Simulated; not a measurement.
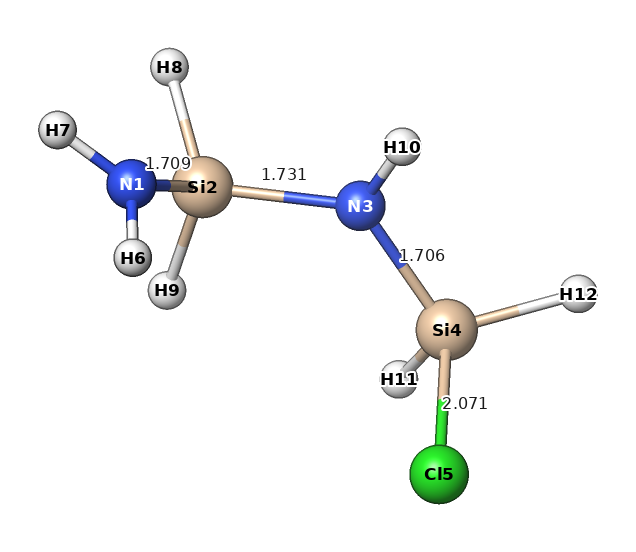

The numbers beside the sticks are distances in Å. Sticks don't show bond order. The geometry was computed by an optimisation with PBE0-D4/def2-TZVP. No frequency run is at hand to confirm it as a minimum.

Assign a bond order to each marked bond.

N1–Si2 single; Si2–N3 single; N3–Si4 single; Si4–Cl5 single.

Give the structure as SMILES.

N[SiH2]N[SiH2]Cl

The PBE0-D4/def2-TZVP relaxation behind this (12 atoms in its input) took 3 min of wall time on 4 threads of Arm Neoverse V1. The host was shared, and the program was a development build.
